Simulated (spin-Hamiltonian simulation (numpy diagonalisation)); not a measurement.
# Repolarisation of muonium with an anisotropic coupling

Computed from the exact levels of a muon and an electron spin that couple to one another. The muon's hyperfine coupling is 331 MHz along its axis and 172 MHz across it; the field makes 35.3° with the axis. In the right-hand plot larger points have a larger amplitude, and those under 0.02 are left out.

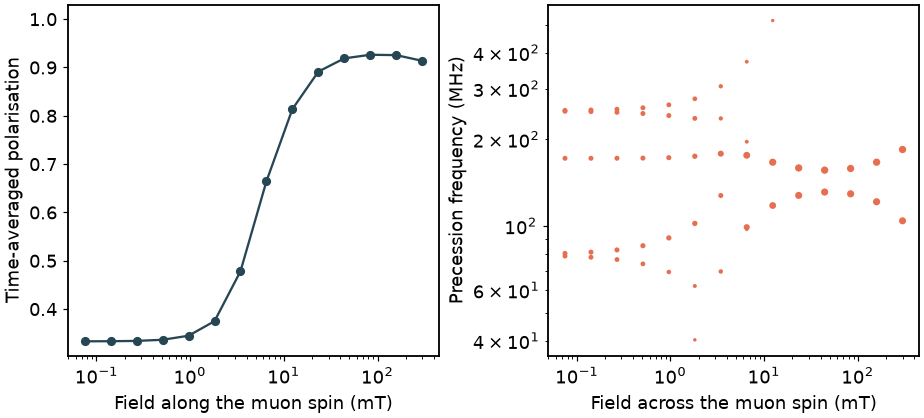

At the lowest field the muon keeps 33 % of its polarisation on average; at 300 mT along its spin it keeps 91 %. At 300 mT across the spin two frequencies remain, 104.26 and 184.53 MHz. Their sum, 288.8 MHz, is close to the coupling for this field direction, √(A∥² cos²θ + A⊥² sin²θ) = 287.8 MHz.
